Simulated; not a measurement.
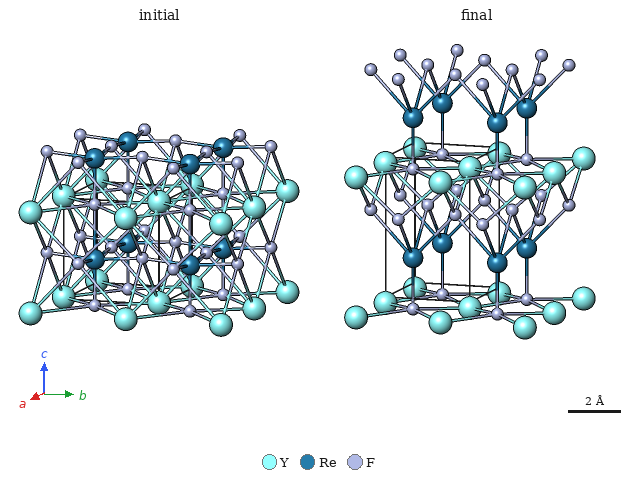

The structure of solid YReF$_{3}$ (a generated structure, set up in P4mm) (coarse preliminary run) before (left) and after (right) a relaxation, at one scale.

A ball-and-stick model of the cell of the calculation, repeated 2 × 2 × 2 with one cell outlined, seen slightly off an axis.

The calculation used DFT PBE, scalar-relativistic, plane waves, PAW. Set-up: plane-wave cutoff 420 eV; k-point mesh 4 × 4 × 4; occupations gaussian; smearing width 0.1 eV; collinear spin; cell and atoms relaxed; force threshold 0.04 eV/Å; at most 70 steps.

What changed between the two?

Answer. After 25 accepted moves (31 points after the start) the energy has fallen by 1234 meV per atom. The largest force component goes from 7.3 to 0.0084 eV/Å. Pressure: 42.97 GPa at the start and −0.03 GPa at the end. The line search rejected the trial steps at points 5, 10, 16 of the run. The SCF was repeated 3 times at an unchanged geometry on a basis and grid sized afresh for the cell, which shifted the energy by 87.1 meV per atom at most. The Re atom moves most relative to the cell: 0.83 Å along −c. Largest moves by element: Re 0.83 Å, F 0.75 Å, Y 0.33 Å. The drawn cell changes as follows: a = b 3.924 → 3.476 Å (−11.4 %), c 3.990 → 5.530 Å (+38.6 %); the volume changes by +8.8 %. Near-neighbour distances that change, for instance: F–Y 2.861 → 4.334 Å, F–Re 2.170 → 3.506 Å, F–Re 1.968 → 2.502 Å, Y–Y 3.924 → 3.476 Å. Bonds break: F–Re (2.17 → 3.51 Å), F–Y (2.86 → 4.33 Å). Bond angles that change, for instance: Re–F–Re 170.7° → 88.0°, F–Re–F 170.7° → 88.0°, F–Re–F 94.7° → 136.0°. The space group stays P4mm (No. 99). The program noted that the starting moments weren't kept. The run may lie on a higher electronic state than the lowest, so the end point isn't shown to be the ground-state structure. Cost: 4 min on 1 thread of Intel(R) Xeon(R) 6975P-C (Granite Rapids) (shared host), peak memory 0.45 GiB.

Limits of the set-up: the k-point mesh is coarse for a cell with partly filled bands.
